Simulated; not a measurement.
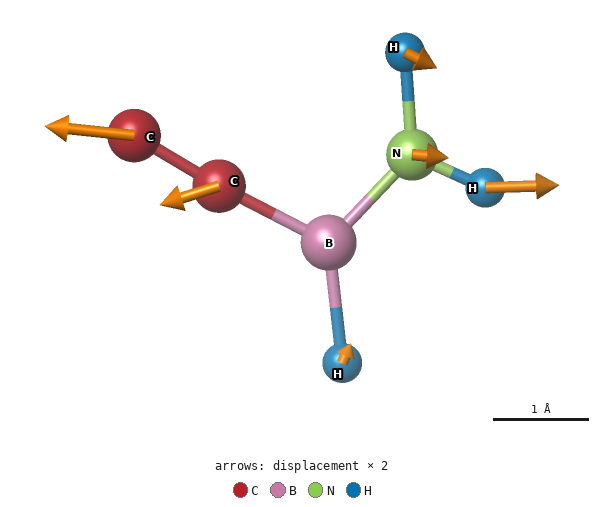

A relaxation of C$_{2}$H$_{3}$BN (multiplicity 2). The starting structure is drawn; orange arrows show the displacements, magnified 2 times. The two geometries are superimposed by the best rigid fit.

A ball-and-stick model, seen face on.



Computed with an electronic-structure code, UKS PBE-D4/def2-SVP.

Input file:
```yaml
crystal:
  periodic: [false, false, false]
  atoms:
    - {symbol: C, position_ang: [-0.112761, -1.800601, 1.199899]}
    - {symbol: C, position_ang: [-0.269415, -1.060567, 0.478605]}
    - {symbol: B, position_ang: [-0.407467, -0.096342, -0.387183]}
    - {symbol: N, position_ang: [0.458073, 0.788650, -0.066020]}
    - {symbol: H, position_ang: [-1.264624, -0.106332, -1.343727]}
    - {symbol: H, position_ang: [1.196205, 0.838654, 0.727200]}
    - {symbol: H, position_ang: [0.399989, 1.436540, -0.608775]}
basis:
  gaussian: {orbitals: def2-SVP}
magnetization: {spin_polarized: true, initial_magnetization: 1}
hamiltonian: {xc: pbe, dispersion: d4}
relax: {f_tol: 0.03, max_steps: 250}
```

Command:
```bash
dft run in.yaml --threads 2 --pin off --events-out ev --progress --plain --max-ram 4352MiB
```

### What did the optimiser do to the structure, and how much energy did it gain?

The atom that moves furthest after the best rigid fit is C1 (0.48 Å). By element the largest moves are C 0.48 Å, H 0.39 Å, N 0.20 Å, B 0.04 Å. Among the contacts that change: C2–B3 1.303 → 1.530 Å, C1–C2 1.045 → 1.260 Å, N4–H7 0.847 → 1.020 Å, B3–N4 1.279 → 1.397 Å. Bond angles that change, for instance: C2–B3–N4 105.9° → 123.3°, B3–N4–H7 108.8° → 122.7°, C1–C2–B3 176.6° → 164.7°. After 7 geometry steps the energy has fallen by 137.8 kcal/mol. The largest force component goes from 22 to 0.017 eV/Å.

The run behind this (7 atoms in its input) took 22 s (wall time) on 2 threads of Arm Neoverse V1. The host was shared, and the program was a development build.
